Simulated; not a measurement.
Molecular dynamics of CH8BFSi3 (part 1 of 4)

System: CH8BFSi3, SMILES FC1[SiH2]B[SiH]1[SiH3].
Method: RKS PBE0/STO-3G.

It belongs to a series of runs on one base structure; here: dynamics from the start. Figures and captions count atoms from 1; the log counts them from 0 in places.

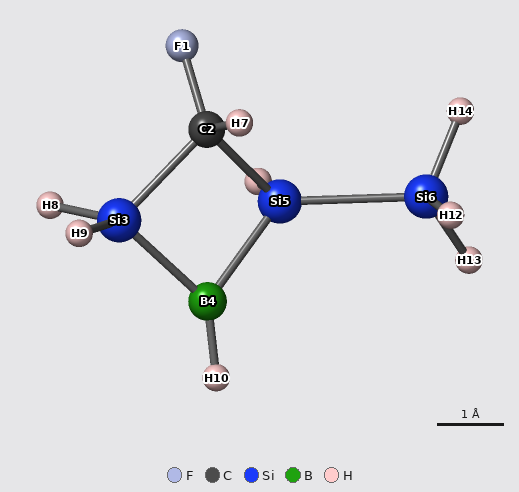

**Figure 1.** The input geometry (ball-and-stick view, seen at a tilt; atoms are numbered from 1 in the order of the input). Bond lengths as drawn: B–H 1.17 Å, B–Si 1.96 Å, C–F 1.40 Å, C–H 1.11 Å, C–Si 1.93 to 1.94 Å, H–Si 1.44 to 1.45 Å and Si–Si 2.25 Å.

### Input
```yaml
crystal:
  periodic: [false, false, false]
  atoms:
    - { symbol: F, position_ang: [-1.506974, -1.300325, 1.74232] }
    - { symbol: C, position_ang: [-0.337994, -0.899215, 1.078772] }
    - { symbol: Si, position_ang: [0.616923, -2.178587, -0.005637] }
    - { symbol: B, position_ang: [0.905249, -0.72978, -1.299723] }
    - { symbol: Si, position_ang: [-0.476226, 0.34153, -0.404334] }
    - { symbol: Si, position_ang: [-0.268259, 2.544842, -0.003447] }
    - { symbol: H, position_ang: [0.368459, -0.478386, 1.829114] }
    - { symbol: H, position_ang: [-0.296851, -3.171127, -0.533122] }
    - { symbol: H, position_ang: [1.722597, -2.87124, 0.625243] }
    - { symbol: H, position_ang: [1.651247, -0.545436, -2.182867] }
    - { symbol: H, position_ang: [-1.735737, 0.096595, -1.082579] }
    - { symbol: H, position_ang: [0.96961, 2.831608, 0.681263] }
    - { symbol: H, position_ang: [-0.274666, 3.298239, -1.235428] }
    - { symbol: H, position_ang: [-1.350278, 3.032081, 0.819326] }
basis:
  gaussian: { orbitals: STO-3G }
hamiltonian:
  xc: pbe0
md:
  timestep: 0.25
  n_steps: 322
  ensemble: nve
  temperature: 400.0
  initial_velocities: maxwell_boltzmann
  seed: 629330
  masses: [{ species: H, mass: 2.014 }]
```

Run as:
```bash
dft run input.yaml --threads 1 --pin off --max-ram 2048MiB --backend cpu --events-out ev --progress --plain --runs-dir out
```

### Log
```
Engine: dft, x86_64-unknown-linux-gnu
Functional definition: PBE0
  parameter a = 0.25
  parameter kappa = 0.804
  parameter beta = 0.06672455060314922
  exchange = (1 - a)*pbe_x(kappa = kappa, mu = beta*pi^2/3) + a*exact_x
  correlation = pbe_c(beta = beta)
681 factors; integrals over basis functions are off by at most 1.3e-5 eV
mean field evaluation 1: about -27842.5330 eV, gradient 2.0e1 eV
mean field evaluation 2: about -27843.2125 eV, gradient 1.5e1 eV
mean field evaluation 4: about -27843.9830 eV, gradient 7.2e-1 eV
mean field evaluation 8: about -27843.9360 eV, gradient 1.4e-2 eV
mean field -27843.93599014 eV, -1023.2457743398 hartree, gradient 2.6e-5 eV, S^2 0.000000; 0 other end points of the search recorded, 0 dependent functions left out
the calculation of the forces begins
reference -27843.93600974 eV, -1023.2457750604 hartree; 35, 35 occupied and 15, 15 virtual orbitals, 681 factors
md step     0: t =     0.00 fs  T =   400.0 K  F+E_penalty+E_count = -27843.93599014 eV  E_kin = 0.620448 eV  conserved = -27843.31554214 eV  (22 SCF iters)
these checks for a lower state are left out or cut short: starts, cluster_reference, orbital_swaps, neighbouring_geometries, increment
681 factors; integrals over basis functions are off by at most 1.3e-5 eV
mean field evaluation 16: about -27843.9338 eV, gradient 2.5e-1 eV
mean field -27843.93416015 eV, -1023.2457070890 hartree, gradient 2.6e-5 eV, S^2 0.000000; 0 other end points of the search recorded, 0 dependent functions left out
the calculation of the forces begins
reference -27843.93417976 eV, -1023.2457078096 hartree; 35, 35 occupied and 15, 15 virtual orbitals, 681 factors
md step     1: t =     0.25 fs  T =   398.8 K  F+E_penalty+E_count = -27843.93416015 eV  E_kin = 0.618618 eV  conserved = -27843.31554201 eV  (21 SCF iters)
[... from here on the SCF iterations and repeated set-up lines of each step are left out, up to the last step ...]
md step     2: t =     0.50 fs  T =   395.3 K  F+E_penalty+E_count = -27843.92873826 eV  E_kin = 0.613205 eV  conserved = -27843.31553312 eV  (21 SCF iters)
md step     3: t =     0.75 fs  T =   389.6 K  F+E_penalty+E_count = -27843.91988432 eV  E_kin = 0.604369 eV  conserved = -27843.31551505 eV  (21 SCF iters)
md step     4: t =     1.00 fs  T =   381.9 K  F+E_penalty+E_count = -27843.90790329 eV  E_kin = 0.592415 eV  conserved = -27843.31548858 eV  (21 SCF iters)
md step     5: t =     1.25 fs  T =   372.5 K  F+E_penalty+E_count = -27843.89323697 eV  E_kin = 0.577783 eV  conserved = -27843.31545388 eV  (21 SCF iters)
md step     6: t =     1.50 fs  T =   361.7 K  F+E_penalty+E_count = -27843.87645058 eV  E_kin = 0.561037 eV  conserved = -27843.31541309 eV  (21 SCF iters)
md step     7: t =     1.75 fs  T =   350.0 K  F+E_penalty+E_count = -27843.85820463 eV  E_kin = 0.542836 eV  conserved = -27843.31536815 eV  (21 SCF iters)
md step     8: t =     2.00 fs  T =   337.8 K  F+E_penalty+E_count = -27843.83922061 eV  E_kin = 0.523899 eV  conserved = -27843.31532188 eV  (21 SCF iters)
md step     9: t =     2.25 fs  T =   325.5 K  F+E_penalty+E_count = -27843.82023765 eV  E_kin = 0.504960 eV  conserved = -27843.31527729 eV  (21 SCF iters)
md step    10: t =     2.50 fs  T =   313.8 K  F+E_penalty+E_count = -27843.80196526 eV  E_kin = 0.486728 eV  conserved = -27843.31523762 eV  (21 SCF iters)
md step    11: t =     2.75 fs  T =   302.9 K  F+E_penalty+E_count = -27843.78503507 eV  E_kin = 0.469830 eV  conserved = -27843.31520552 eV  (21 SCF iters)
md step    12: t =     3.00 fs  T =   293.2 K  F+E_penalty+E_count = -27843.76995756 eV  E_kin = 0.454774 eV  conserved = -27843.31518307 eV  (21 SCF iters)
md step    13: t =     3.25 fs  T =   284.9 K  F+E_penalty+E_count = -27843.75708781 eV  E_kin = 0.441916 eV  conserved = -27843.31517205 eV  (21 SCF iters)
md step    14: t =     3.50 fs  T =   278.1 K  F+E_penalty+E_count = -27843.74660257 eV  E_kin = 0.431430 eV  conserved = -27843.31517286 eV  (21 SCF iters)
md step    15: t =     3.75 fs  T =   272.9 K  F+E_penalty+E_count = -27843.73849340 eV  E_kin = 0.423309 eV  conserved = -27843.31518464 eV  (20 SCF iters)
md step    16: t =     4.00 fs  T =   269.1 K  F+E_penalty+E_count = -27843.73257611 eV  E_kin = 0.417370 eV  conserved = -27843.31520600 eV  (21 SCF iters)
md step    17: t =     4.25 fs  T =   266.4 K  F+E_penalty+E_count = -27843.72851345 eV  E_kin = 0.413279 eV  conserved = -27843.31523481 eV  (21 SCF iters)
md step    18: t =     4.50 fs  T =   264.7 K  F+E_penalty+E_count = -27843.72584952 eV  E_kin = 0.410581 eV  conserved = -27843.31526828 eV  (21 SCF iters)
md step    19: t =     4.75 fs  T =   263.5 K  F+E_penalty+E_count = -27843.72405182 eV  E_kin = 0.408748 eV  conserved = -27843.31530351 eV  (21 SCF iters)
md step    20: t =     5.00 fs  T =   262.5 K  F+E_penalty+E_count = -27843.72255580 eV  E_kin = 0.407218 eV  conserved = -27843.31533786 eV  (23 SCF iters)
md step    21: t =     5.25 fs  T =   261.4 K  F+E_penalty+E_count = -27843.72080741 eV  E_kin = 0.405438 eV  conserved = -27843.31536894 eV  (21 SCF iters)
md step    22: t =     5.50 fs  T =   259.8 K  F+E_penalty+E_count = -27843.71830049 eV  E_kin = 0.402906 eV  conserved = -27843.31539484 eV  (21 SCF iters)
md step    23: t =     5.75 fs  T =   257.4 K  F+E_penalty+E_count = -27843.71460649 eV  E_kin = 0.399192 eV  conserved = -27843.31541430 eV  (21 SCF iters)
md step    24: t =     6.00 fs  T =   254.0 K  F+E_penalty+E_count = -27843.70939469 eV  E_kin = 0.393968 eV  conserved = -27843.31542656 eV  (21 SCF iters)
md step    25: t =     6.25 fs  T =   249.5 K  F+E_penalty+E_count = -27843.70244413 eV  E_kin = 0.387012 eV  conserved = -27843.31543211 eV  (21 SCF iters)
md step    26: t =     6.50 fs  T =   243.8 K  F+E_penalty+E_count = -27843.69364466 eV  E_kin = 0.378214 eV  conserved = -27843.31543087 eV  (21 SCF iters)
md step    27: t =     6.75 fs  T =   237.0 K  F+E_penalty+E_count = -27843.68299383 eV  E_kin = 0.367570 eV  conserved = -27843.31542348 eV  (21 SCF iters)
md step    28: t =     7.00 fs  T =   229.0 K  F+E_penalty+E_count = -27843.67058679 eV  E_kin = 0.355176 eV  conserved = -27843.31541091 eV  (21 SCF iters)
md step    29: t =     7.25 fs  T =   220.0 K  F+E_penalty+E_count = -27843.65660236 eV  E_kin = 0.341208 eV  conserved = -27843.31539411 eV  (21 SCF iters)
md step    30: t =     7.50 fs  T =   210.1 K  F+E_penalty+E_count = -27843.64128772 eV  E_kin = 0.325913 eV  conserved = -27843.31537434 eV  (21 SCF iters)
md step    31: t =     7.75 fs  T =   199.6 K  F+E_penalty+E_count = -27843.62494093 eV  E_kin = 0.309589 eV  conserved = -27843.31535224 eV  (21 SCF iters)
md step    32: t =     8.00 fs  T =   188.6 K  F+E_penalty+E_count = -27843.60789647 eV  E_kin = 0.292567 eV  conserved = -27843.31532962 eV  (21 SCF iters)
md step    33: t =     8.25 fs  T =   177.4 K  F+E_penalty+E_count = -27843.59050698 eV  E_kin = 0.275200 eV  conserved = -27843.31530671 eV  (21 SCF iters)
md step    34: t =     8.50 fs  T =   166.2 K  F+E_penalty+E_count = -27843.57313158 eV  E_kin = 0.257847 eV  conserved = -27843.31528435 eV  (21 SCF iters)
md step    35: t =     8.75 fs  T =   155.3 K  F+E_penalty+E_count = -27843.55612266 eV  E_kin = 0.240859 eV  conserved = -27843.31526319 eV  (21 SCF iters)
md step    36: t =     9.00 fs  T =   144.8 K  F+E_penalty+E_count = -27843.53981533 eV  E_kin = 0.224572 eV  conserved = -27843.31524377 eV  (21 SCF iters)
md step    37: t =     9.25 fs  T =   134.9 K  F+E_penalty+E_count = -27843.52451843 eV  E_kin = 0.209292 eV  conserved = -27843.31522653 eV  (21 SCF iters)
md step    38: t =     9.50 fs  T =   125.9 K  F+E_penalty+E_count = -27843.51050720 eV  E_kin = 0.195295 eV  conserved = -27843.31521195 eV  (21 SCF iters)
md step    39: t =     9.75 fs  T =   117.9 K  F+E_penalty+E_count = -27843.49801660 eV  E_kin = 0.182817 eV  conserved = -27843.31520002 eV  (21 SCF iters)
md step    40: t =    10.00 fs  T =   110.9 K  F+E_penalty+E_count = -27843.48723732 eV  E_kin = 0.172046 eV  conserved = -27843.31519117 eV  (21 SCF iters)
md step    41: t =    10.25 fs  T =   105.2 K  F+E_penalty+E_count = -27843.47831116 eV  E_kin = 0.163126 eV  conserved = -27843.31518555 eV  (21 SCF iters)
md step    42: t =    10.50 fs  T =   100.7 K  F+E_penalty+E_count = -27843.47132841 eV  E_kin = 0.156145 eV  conserved = -27843.31518327 eV  (24 SCF iters)
md step    43: t =    10.75 fs  T =    97.4 K  F+E_penalty+E_count = -27843.46632573 eV  E_kin = 0.151141 eV  conserved = -27843.31518444 eV  (21 SCF iters)
md step    44: t =    11.00 fs  T =    95.5 K  F+E_penalty+E_count = -27843.46328498 eV  E_kin = 0.148096 eV  conserved = -27843.31518903 eV  (21 SCF iters)
md step    45: t =    11.25 fs  T =    94.7 K  F+E_penalty+E_count = -27843.46213326 eV  E_kin = 0.146936 eV  conserved = -27843.31519701 eV  (21 SCF iters)
md step    46: t =    11.50 fs  T =    95.1 K  F+E_penalty+E_count = -27843.46274366 eV  E_kin = 0.147536 eV  conserved = -27843.31520814 eV  (21 SCF iters)
md step    47: t =    11.75 fs  T =    96.5 K  F+E_penalty+E_count = -27843.46493824 eV  E_kin = 0.149716 eV  conserved = -27843.31522248 eV  (21 SCF iters)
md step    48: t =    12.00 fs  T =    98.8 K  F+E_penalty+E_count = -27843.46849107 eV  E_kin = 0.153252 eV  conserved = -27843.31523948 eV  (21 SCF iters)
md step    49: t =    12.25 fs  T =   101.8 K  F+E_penalty+E_count = -27843.47313489 eV  E_kin = 0.157876 eV  conserved = -27843.31525872 eV  (21 SCF iters)
md step    50: t =    12.50 fs  T =   105.3 K  F+E_penalty+E_count = -27843.47856868 eV  E_kin = 0.163289 eV  conserved = -27843.31527958 eV  (21 SCF iters)
md step    51: t =    12.75 fs  T =   109.1 K  F+E_penalty+E_count = -27843.48446798 eV  E_kin = 0.169167 eV  conserved = -27843.31530129 eV  (20 SCF iters)
md step    52: t =    13.00 fs  T =   112.9 K  F+E_penalty+E_count = -27843.49049790 eV  E_kin = 0.175175 eV  conserved = -27843.31532334 eV  (21 SCF iters)
md step    53: t =    13.25 fs  T =   116.7 K  F+E_penalty+E_count = -27843.49632620 eV  E_kin = 0.180982 eV  conserved = -27843.31534388 eV  (21 SCF iters)
md step    54: t =    13.50 fs  T =   120.1 K  F+E_penalty+E_count = -27843.50164246 eV  E_kin = 0.186280 eV  conserved = -27843.31536213 eV  (21 SCF iters)
md step    55: t =    13.75 fs  T =   123.0 K  F+E_penalty+E_count = -27843.50617451 eV  E_kin = 0.190798 eV  conserved = -27843.31537692 eV  (21 SCF iters)
md step    56: t =    14.00 fs  T =   125.3 K  F+E_penalty+E_count = -27843.50970716 eV  E_kin = 0.194320 eV  conserved = -27843.31538714 eV  (21 SCF iters)
md step    57: t =    14.25 fs  T =   126.8 K  F+E_penalty+E_count = -27843.51209933 eV  E_kin = 0.196708 eV  conserved = -27843.31539163 eV  (21 SCF iters)
md step    58: t =    14.50 fs  T =   127.6 K  F+E_penalty+E_count = -27843.51329987 eV  E_kin = 0.197910 eV  conserved = -27843.31539019 eV  (21 SCF iters)
md step    59: t =    14.75 fs  T =   127.6 K  F+E_penalty+E_count = -27843.51335628 eV  E_kin = 0.197974 eV  conserved = -27843.31538182 eV  (21 SCF iters)
md step    60: t =    15.00 fs  T =   127.0 K  F+E_penalty+E_count = -27843.51242139 eV  E_kin = 0.197054 eV  conserved = -27843.31536694 eV  (21 SCF iters)
md step    61: t =    15.25 fs  T =   126.0 K  F+E_penalty+E_count = -27843.51074911 eV  E_kin = 0.195403 eV  conserved = -27843.31534619 eV  (21 SCF iters)
md step    62: t =    15.50 fs  T =   124.7 K  F+E_penalty+E_count = -27843.50868315 eV  E_kin = 0.193362 eV  conserved = -27843.31532087 eV  (21 SCF iters)
md step    63: t =    15.75 fs  T =   123.4 K  F+E_penalty+E_count = -27843.50663620 eV  E_kin = 0.191343 eV  conserved = -27843.31529280 eV  (21 SCF iters)
md step    64: t =    16.00 fs  T =   122.4 K  F+E_penalty+E_count = -27843.50506116 eV  E_kin = 0.189797 eV  conserved = -27843.31526437 eV  (21 SCF iters)
md step    65: t =    16.25 fs  T =   122.0 K  F+E_penalty+E_count = -27843.50441525 eV  E_kin = 0.189177 eV  conserved = -27843.31523776 eV  (24 SCF iters)
md step    66: t =    16.50 fs  T =   122.4 K  F+E_penalty+E_count = -27843.50512208 eV  E_kin = 0.189907 eV  conserved = -27843.31521557 eV  (21 SCF iters)
md step    67: t =    16.75 fs  T =   124.0 K  F+E_penalty+E_count = -27843.50753291 eV  E_kin = 0.192333 eV  conserved = -27843.31520002 eV  (21 SCF iters)
md step    68: t =    17.00 fs  T =   126.8 K  F+E_penalty+E_count = -27843.51189302 eV  E_kin = 0.196700 eV  conserved = -27843.31519270 eV  (21 SCF iters)
md step    69: t =    17.25 fs  T =   131.0 K  F+E_penalty+E_count = -27843.51831671 eV  E_kin = 0.203122 eV  conserved = -27843.31519451 eV  (20 SCF iters)
md step    70: t =    17.50 fs  T =   136.4 K  F+E_penalty+E_count = -27843.52677393 eV  E_kin = 0.211569 eV  conserved = -27843.31520537 eV  (21 SCF iters)
md step    71: t =    17.75 fs  T =   143.0 K  F+E_penalty+E_count = -27843.53709055 eV  E_kin = 0.221866 eV  conserved = -27843.31522447 eV  (21 SCF iters)
md step    72: t =    18.00 fs  T =   150.7 K  F+E_penalty+E_count = -27843.54896168 eV  E_kin = 0.233711 eV  conserved = -27843.31525023 eV  (21 SCF iters)
md step    73: t =    18.25 fs  T =   159.0 K  F+E_penalty+E_count = -27843.56197671 eV  E_kin = 0.246696 eV  conserved = -27843.31528037 eV  (21 SCF iters)
md step    74: t =    18.50 fs  T =   167.8 K  F+E_penalty+E_count = -27843.57565354 eV  E_kin = 0.260341 eV  conserved = -27843.31531271 eV  (21 SCF iters)
md step    75: t =    18.75 fs  T =   176.7 K  F+E_penalty+E_count = -27843.58947587 eV  E_kin = 0.274131 eV  conserved = -27843.31534441 eV  (21 SCF iters)
md step    76: t =    19.00 fs  T =   185.4 K  F+E_penalty+E_count = -27843.60293297 eV  E_kin = 0.287560 eV  conserved = -27843.31537328 eV  (21 SCF iters)
md step    77: t =    19.25 fs  T =   193.5 K  F+E_penalty+E_count = -27843.61555476 eV  E_kin = 0.300157 eV  conserved = -27843.31539759 eV  (21 SCF iters)
md step    78: t =    19.50 fs  T =   200.8 K  F+E_penalty+E_count = -27843.62694071 eV  E_kin = 0.311525 eV  conserved = -27843.31541603 eV  (21 SCF iters)
md step    79: t =    19.75 fs  T =   207.2 K  F+E_penalty+E_count = -27843.63678110 eV  E_kin = 0.321353 eV  conserved = -27843.31542797 eV  (21 SCF iters)
md step    80: t =    20.00 fs  T =   212.4 K  F+E_penalty+E_count = -27843.64486873 eV  E_kin = 0.329436 eV  conserved = -27843.31543303 eV  (21 SCF iters)
md step    81: t =    20.25 fs  T =   216.4 K  F+E_penalty+E_count = -27843.65110321 eV  E_kin = 0.335672 eV  conserved = -27843.31543166 eV  (21 SCF iters)
md step    82: t =    20.50 fs  T =   219.2 K  F+E_penalty+E_count = -27843.65548665 eV  E_kin = 0.340062 eV  conserved = -27843.31542448 eV  (21 SCF iters)
md step    83: t =    20.75 fs  T =   220.9 K  F+E_penalty+E_count = -27843.65811404 eV  E_kin = 0.342702 eV  conserved = -27843.31541248 eV  (21 SCF iters)
md step    84: t =    21.00 fs  T =   221.6 K  F+E_penalty+E_count = -27843.65915910 eV  E_kin = 0.343762 eV  conserved = -27843.31539672 eV  (21 SCF iters)
md step    85: t =    21.25 fs  T =   221.4 K  F+E_penalty+E_count = -27843.65885771 eV  E_kin = 0.343479 eV  conserved = -27843.31537832 eV  (21 SCF iters)
md step    86: t =    21.50 fs  T =   220.6 K  F+E_penalty+E_count = -27843.65748990 eV  E_kin = 0.342132 eV  conserved = -27843.31535810 eV  (21 SCF iters)
md step    87: t =    21.75 fs  T =   219.2 K  F+E_penalty+E_count = -27843.65536355 eV  E_kin = 0.340026 eV  conserved = -27843.31533773 eV  (21 SCF iters)
md step    88: t =    22.00 fs  T =   217.6 K  F+E_penalty+E_count = -27843.65279597 eV  E_kin = 0.337478 eV  conserved = -27843.31531777 eV  (23 SCF iters)
md step    89: t =    22.25 fs  T =   215.8 K  F+E_penalty+E_count = -27843.65010054 eV  E_kin = 0.334802 eV  conserved = -27843.31529902 eV  (21 SCF iters)
md step    90: t =    22.50 fs  T =   214.2 K  F+E_penalty+E_count = -27843.64757352 eV  E_kin = 0.332291 eV  conserved = -27843.31528212 eV  (20 SCF iters)
md step    91: t =    22.75 fs  T =   212.9 K  F+E_penalty+E_count = -27843.64548310 eV  E_kin = 0.330216 eV  conserved = -27843.31526721 eV  (21 SCF iters)
```

Timing: the PBE0/STO-3G dynamics run behind this (14 atoms in its input) took 9.9 min (wall time) on one thread (processor not recorded). The program was a development build.
